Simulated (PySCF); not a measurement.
```xyz
10
charge 0, multiplicity 1
C     0.5347    0.5655   -0.1100
C    -0.8690    0.5684   -0.0306
C    -1.4717   -0.7241    0.2096
N    -0.7615   -1.8520    0.3229
N     0.5497   -1.8265    0.2406
C     1.2036   -0.6669    0.0646
H     1.0941    1.5225   -0.2375
H    -1.4006    1.4343   -0.4602
H    -2.4954   -0.7724    0.2832
H     2.3008   -0.7578   -0.0416
```

Geometry: a frame of a GFN2-xTB molecular-dynamics simulation, not a minimum.

What structure does this define?

It has 10 atoms: 4 carbon, 4 hydrogen and 2 nitrogen (C₄H₄N₂). As SMILES it reads `c1ccnnc1`. Independent rings (smallest set): 1 of 6 members, 1 of them aromatic. Coordination, clear cases only: 3 C trigonal planar; 2 N bent.

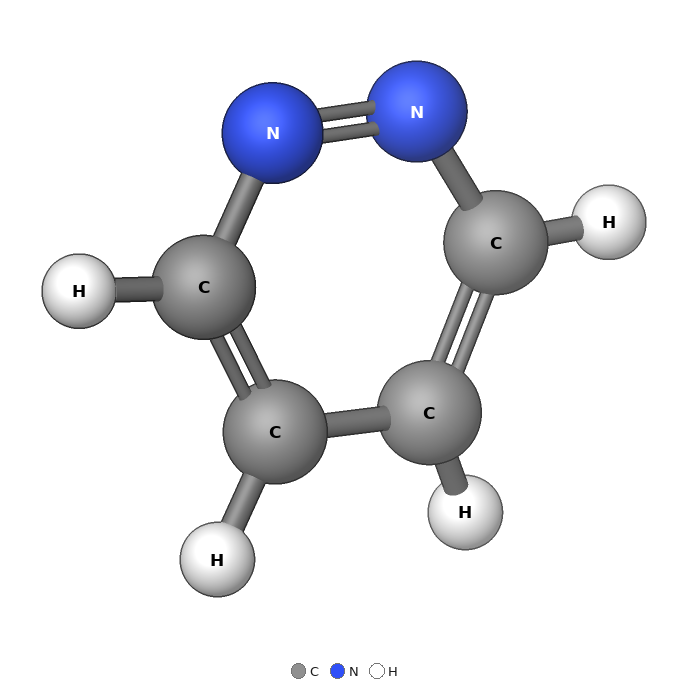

Time and hardware: the TDDFT PBE0/def2-SVPD run behind this (10 atoms in its input) took 12 s of wall time on one thread of Intel Xeon Platinum 8259CL, with a peak memory of 0.65 GiB. The host was shared, so the time is rough.
